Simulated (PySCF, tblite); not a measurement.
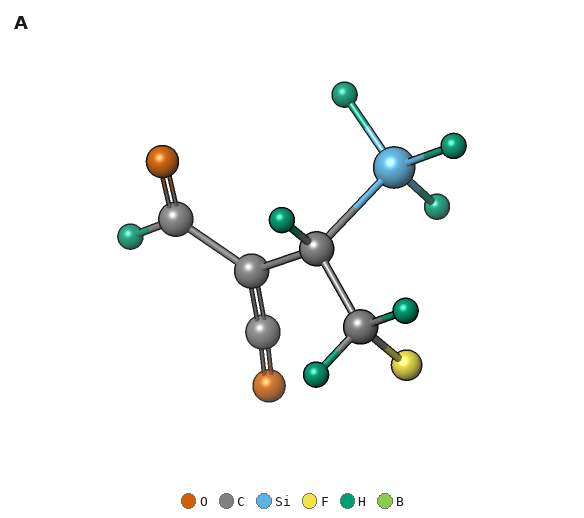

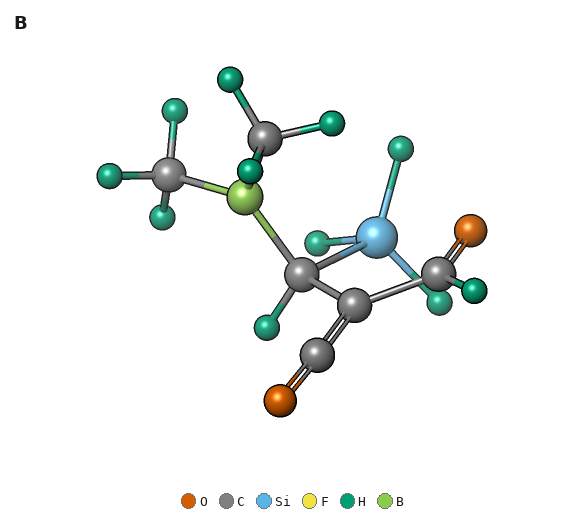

Two related species, optimised with GFN2-xTB; properties computed with PySCF 2.14.0. Both: charge 0, singlet.

> What are A and B?

A is C5H7FO2Si (O=C=C(C=O)[C@H]([SiH3])CF), B is C6H11BO2Si (CB(C)[C@@H]([SiH3])C(=C=O)C=O).

Compare them. With PBE0/pcSseg-1: dipole moment (D), HOMO–LUMO gap (eV), HOMO energy (Kohn–Sham orbital) (eV), shielding of Si (ppm), Hirshfeld charge of Si (e), IAO charge of Si (e). With GFN2-xTB: mean Si–C length (Å), mean Si–H length (Å).

| quantity | A | B |
| --- | --- | --- |
| dipole moment (D) | 1.02 | 2.43 |
| HOMO–LUMO gap (eV) | 5.63 | 5.36 |
| HOMO energy (Kohn–Sham orbital) (eV) | −7.38 | −7.33 |
| shielding of Si (ppm) | 417.1 | 432.5 |
| Hirshfeld charge of Si (e) | 0.31 | 0.28 |
| IAO charge of Si (e) | 0.60 | 0.64 |
| mean Si–C length (Å) | 1.924 | 1.954 |
| mean Si–H length (Å) | 1.461 | 1.466 |

Each is one conformer, and GFN2-xTB frequency runs at these geometries show minima.

The geometry is semi-empirical. Around B, Si such bond lengths and angles can be off by a tenth of an ångström or more and by several degrees, and values that hang on the shape move with them.

Wall time of the runs with 16 to 21 atoms in the input: PBE0/pcSseg-1 NMR shielding in PySCF (2 runs), 34 to 54 s each. They ran on one thread of Arm Neoverse V2. Each time covers all that its run computed. The hosts were shared, so the times are rough.
